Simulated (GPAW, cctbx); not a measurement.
# Ti₃AlN: does the functional change the density? PBE, LDA and r²SCAN

Ti₃AlN (space group Pm3̄m, No. 221), with a = 4.131 Å. The same cell was run with PBE, LDA and r²SCAN in GPAW, and the bars show how far three structure factors of the conventional cell lie from those by PBE. The geometry is the one relaxed with PBE. Core electrons are frozen as in free atoms, for r²SCAN as in those by PBE.

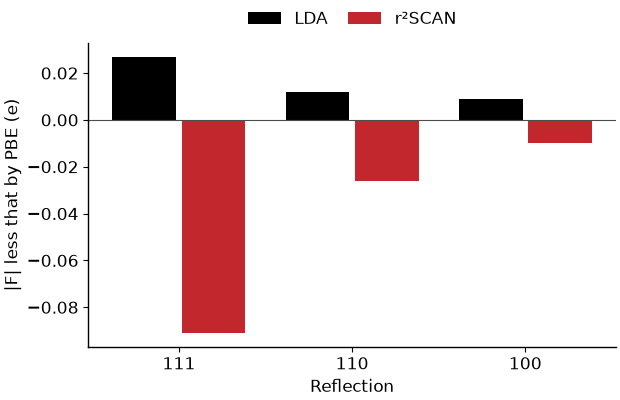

| functional | F(111) (e) | F(110) (e) | F(100) (e) |
| --- | --- | --- | --- |
| PBE | 51.151 | 1.948 | 14.029 |
| LDA | 51.178 | 1.960 | 14.038 |
| r²SCAN | 51.060 | 1.922 | 14.019 |

The largest difference is −0.091 e, by r²SCAN on 111. For comparison, bonding itself changes |F| of 111 by −0.573 e with PBE, so the choice of functional is a small correction to it. The structure is taken as given: this run doesn't tell whether it is the form that the compound takes at room conditions.

Values given without a source come from calculations.

Wall times of the underlying runs (Ti3AlN), on shared hosts:

| program | run | level | atoms | k-mesh | cutoff | hardware | runs | wall time |
| --- | --- | --- | --- | --- | --- | --- | --- | --- |
| GPAW | SCF and density | PBE | 5 | 6×6×6 | 550 eV | 4 MPI ranks of Arm Neoverse V2 | 1 | 11 s |
| cctbx | structure factors | – | – | – | – | 1 thread of Arm Neoverse V2 | 2 | 0.25 to 0.27 s each |
| GPAW | SCF and density | LDA | 5 | 6×6×6 | 550 eV | 4 MPI ranks of Arm Neoverse V2 | 1 | 11 s |
| GPAW | SCF and density | r2SCAN | 5 | 6×6×6 | 550 eV | 4 MPI ranks of Arm Neoverse V2 | 1 | 21 s |

Each time is that of one step. Some steps read the files of earlier runs, which need not all be listed here.
